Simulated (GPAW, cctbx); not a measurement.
# Bonding in ZnNi3C as X-rays see it

Aim: compute the bonding part of the density of ZnNi3C, find which reflections carry it, and see how it biases an ordinary refinement.

The structure was built from the perovskite structure type, with a starting volume within about 10 % of a database entry's, and then relaxed; it need not be the stable form. All numbers below are calculated.

## Step 1: Find the equilibrium geometry

The density hangs on the geometry, so cell and atoms are relaxed first, with the symmetry held. The cutoff is set higher than for the density because stress converges slowly with plane waves.

Settings: GPAW 26.7.0, PBE, 670 eV, 5×5×5 k-points, Fermi–Dirac width 0.1 eV, spin-polarised, BFGS to 0.03 eV/Å.

```text
cell
1.0
     3.650201765    0.000000000    0.000000000
     0.000000000    3.650201765    0.000000000
     0.000000000    0.000000000    3.650201765
Zn C Ni
1 1 3
Direct
0.000000000 0.000000000 0.000000000
0.500000000 0.500000000 0.500000000
0.000000000 0.500000000 0.500000000
0.500000000 0.000000000 0.500000000
0.500000000 0.500000000 0.000000000
```

```console
$ OMP_NUM_THREADS=1 mpirun -n 4 gpaw python run.py > gpaw.log
```

```text
BFGS:    0      -32.002424        1.666520
BFGS:    1      -32.112979        1.423698
BFGS:    2      -32.435260        0.153473
BFGS:    3      -32.439810        0.018741
cell  3.7842 3.7842 3.7842  90.00 90.00 90.00
volume 54.190 A^3, largest force 0.000 eV/A, largest stress 0.28 GPa
```

After 3 steps the volume has changed by +11.4 % and the energy by -0.437 eV; the largest stress left is 0.28 GPa. It took 99 s on 4 cores of Arm Neoverse N1 (shared host), peak memory 0.91 GiB.

Relaxed structure: Pm-3m (no. 221), a = 3.7842 Å, b = 3.7842 Å, c = 3.7842 Å, α = 90.00°, β = 90.00°, γ = 90.00°.

```csv
atom,mult.,x,y,z
Zn1,1,0,0,0
Ni1,3,0,1/2,1/2
C1,1,1/2,1/2,1/2
```

## Step 2: The all-electron density

X-rays see the whole electron density, so the PAW density is rebuilt with its core regions. Subtracting spherical free atoms from the same code cancels the cores and leaves the deformation density Δρ, the part due to bonding.

Settings: PBE, 550 eV, 6×6×6 k-points, Fermi–Dirac width 0.1 eV, spin-polarised; primitive cell of 5 atoms.

```console
$ OMP_NUM_THREADS=1 mpirun -n 4 gpaw python run.py > gpaw.log
```

```text
|iter:   1|       0s |  -33.855348 | +0.56 |       |  +4.5034|
|iter:   2|       4s |  -33.059111 | -1.28 | -0.98 |  +4.3608|
|iter:   3|       7s |  -32.508899 | -1.14 | -1.05 |  +3.1731|
...
|iter:  11|      30s |  -32.397421c| -5.87 | -3.78 |  +0.0052|
|iter:  12|      33s |  -32.397421c| -6.75 | -4.33c|  +0.0004|
|iter:  13|      35s |  -32.397420c| -7.50c| -5.05c|  -0.0001|
```

```text
grid (42, 42, 42)  electrons 120.000  moved by bonding 0.749 e
deformation density beyond 0.5 A of the nuclei: max 0.167, min -0.229 e/A^3
atom        x       y       z   Voronoi charge  moment
Zn1    0.0000  0.0000  0.0000      0.354      -0.00
Ni2    0.0000  0.5000  0.5000     -0.020      -0.00
Ni3    0.5000  0.0000  0.5000     -0.020      -0.00
Ni4    0.5000  0.5000  0.0000     -0.020      -0.00
C 5    0.5000  0.5000  0.5000     -0.293       0.00
mean inner potential of superposed free atoms 24.093 V
total magnetic moment -0.000 muB
```

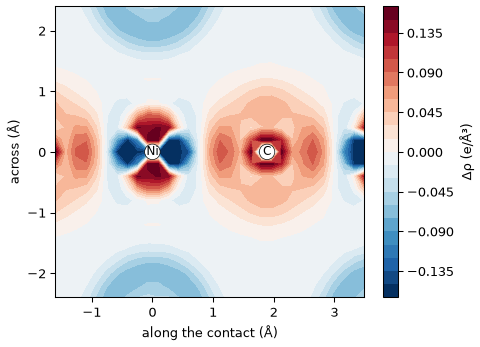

Deformation density in a plane through the shortest contact of the Ni atom at the origin; red gains electrons, blue loses them.

C gains most (-0.29 e) and Zn loses most (+0.35 e), as electronegativity suggests. Such charges fall far short of formal ones, since overlapping free atoms already put density on their neighbours. Along the shortest contact from the Ni atom at the map's origin, Ni–C at 1.89 Å, Δρ is +0.06 e/Å³ at the midpoint and highest, +0.11, 1.17 Å from Ni (points within 0.5 Å of a nucleus left out): little sits at the middle, as in a polar contact, whose build-up shifts to the more electronegative atom. At the midpoints of other shortest contacts it is 0.00 (Zn–Ni, 2.68 Å), +0.01 (Ni–Ni, 2.68 Å) and 0.00 (Zn–C, 3.28 Å) e/Å³. Point values carry grid noise of about 0.01 e/Å³. The moments given at the start die out. The run needed 13 iterations, 52 s.

## Step 3: From the density to structure factors

The Fourier components of Δρ, added to those of the free atoms, give the static X-ray structure factors; the Mott–Bethe relation turns them into the Fourier components V of the potential that fast electrons feel.

```text
static structure factors of the conventional cell: F in electrons, V (Mott-Bethe) in volts
   h  k  l      d  |F| table  |F| free   |F| DFT   change   |V| free  |V| DFT  change %
   0  1  0  3.7842     2.452     2.439     2.909    0.470     1.891    1.321    -30.1
   0  1  1  2.6758     5.880     5.887     5.836   -0.051     1.280    1.311      2.4
   1  1  1  2.1848    83.454    83.003    82.943   -0.060    10.093   10.117      0.2
   0  2  0  1.8921    84.512    84.012    84.142    0.131    10.898   10.858     -0.4
   0  2  1  1.6923     0.496     0.528     0.631    0.103     0.841    0.816     -3.0
   1  2  1  1.5449     4.324     4.303     4.350    0.047     0.746    0.737     -1.3
   0  2  2  1.3379    69.344    69.074    69.148    0.074     7.710    7.699     -0.1
   1  2  2  1.2614     0.109     0.146     0.163    0.018     0.519    0.516     -0.5
   0  3  0  1.2614     0.109     0.146     0.063   -0.083     0.519    0.547      5.4
   0  3  1  1.1967     3.687     3.670     3.568   -0.102     0.524    0.537      2.4
   1  3  1  1.1410    57.957    57.824    57.905    0.082     5.525    5.516     -0.2
   2  2  2  1.0924    59.463    59.377    59.409    0.031     6.119    6.116     -0.1
   0  3  2  1.0495     0.071     0.095     0.057   -0.038     0.364    0.378      3.9
   1  3  2  1.0114     3.305     3.293     3.286   -0.007     0.407    0.408      0.2
```

The largest X-ray change is +0.47 e on 010, 19.3 % of |F|. For electrons V goes as (Z − F)/g², so a change of F counts against Z − F, which is small at low angle and wherever the atoms' terms cancel: |V| of 010 moves by -30.1 % (1.89 to 1.32 V) against +19.3 % in |F|. The last three rows change by 0.04 e or less, against 0.47 e at the top: the effect is concentrated at low angle. The tabulated Hartree–Fock atoms differ from the free DFT atoms by up to 0.50 e, so the choice of reference atom matters too.

## Step 4: Convergence

Cutoff and k-mesh: one is changed at a time, to find what the result needs.

| run | ΔF 010 (e) | ΔF 020 (e) | ΔF 021 (e) | q(C) (e) | moved (e) | time |
| --- | --- | --- | --- | --- | --- | --- |
| 550 eV 6×6×6 | +0.470 | +0.131 | +0.103 | -0.293 | 0.749 | 52 s |
| 250 eV 6×6×6 | +0.442 | +0.080 | +0.068 | -0.263 | 0.750 | 20 s |
| 350 eV 6×6×6 | +0.465 | +0.119 | +0.098 | -0.285 | 0.739 | 35 s |
| 750 eV 6×6×6 | +0.470 | +0.131 | +0.103 | -0.291 | 0.751 | 64 s |
| 550 eV 2×2×2 | +0.396 | +0.119 | +0.111 | -0.275 | 0.740 | 26 s |
| 550 eV 3×3×3 | +0.483 | +0.128 | +0.100 | -0.302 | 0.738 | 26 s |

Within 0.01 e of the base on all three: 750 eV 6×6×6. The largest error, 0.074 e, comes with 550 eV 2×2×2. Times are from shared hosts.

## Step 5: Refining ordinary atoms against data with bonding

Routine crystallography fits spherical atoms. To see the bias, intensities are simulated from tabulated atoms plus the DFT change ΔF, so that bonding alone can misfit (3574 reflections of the full sphere, merged to the counts below, to 0.4 Å, 0.5 % proportional noise plus counting noise, assumed isotropic U as listed, Δρ smeared by the mean U) and refined with cctbx over different ranges.

| range | data | R1 | GooF | U Zn1 (true 0.0042) | U Ni1 (true 0.0043) | U C1 (true 0.0066) | largest shift (Å) | Δρ max, min (e/Å³) |
| --- | --- | --- | --- | --- | --- | --- | --- | --- |
| all data | 124 | 0.0039 | 1.40 | 0.0042 | 0.0043 | 0.0066 | 0.0000 | 0.29, -0.46 |
| low resolution, d > 0.84 | 21 | 0.0038 | 2.33 | 0.0044 | 0.0043 | 0.0051 | 0.0000 | 0.13, -0.15 |
| high order, d < 0.75 | 98 | 0.0039 | 1.12 | 0.0042 | 0.0043 | 0.0066 | 0.0000 | 0.30, -0.44 |
| occupancies free, d > 0.7 | 32 | 0.0021 | 1.55 | 0.0040 | 0.0045 | 0.0087 | 0.0000 | 0.14, -0.19 |

With all data GooF is 1.40, so the misfit of spherical atoms stands above the noise; the top residual peak lies 0.00 Å from Ni and 1.89 Å from C, on the atom. No U is off by more than 3 s.u. at low resolution. Symmetry fixes every coordinate, so the shifts are zero by construction. With Zn1 held at 1 and the scale free, the other occupancies refine to Ni1 1.008(0.002) and C1 1.059(0.013), on sites that are all full: they absorb part of the misfit, and only ratios to the fixed site mean anything.

## Step 6: Answer

Bonding moves 0.75 e in the primitive cell of ZnNi3C and changes the structure factors of the conventional cell in the table above by at most 0.47 e (010, 19.3 %). The shortest bond, Ni–C, has Δρ = +0.06 e/Å³ at its midpoint, low for a shared bond; with the charge transfer this is a polar contact. Within 0.01 e of the base on all three: 750 eV 6×6×6. The largest error, 0.074 e, comes with 550 eV 2×2×2. With all data GooF is 1.40, so the misfit of spherical atoms stands above the noise. Limits: static density, frozen cores, no spin–orbit coupling.

[Outputs are excerpts: Python notices, other lines and further rows are left out; steps that failed or that the build refused (PBEsol, TPSS) are not shown.]

[Logs are printed without paths, hosts, clocks, repeated set-up lines and the standing remarks that a program may print on its own settings, such as how far it seeks lower states.]
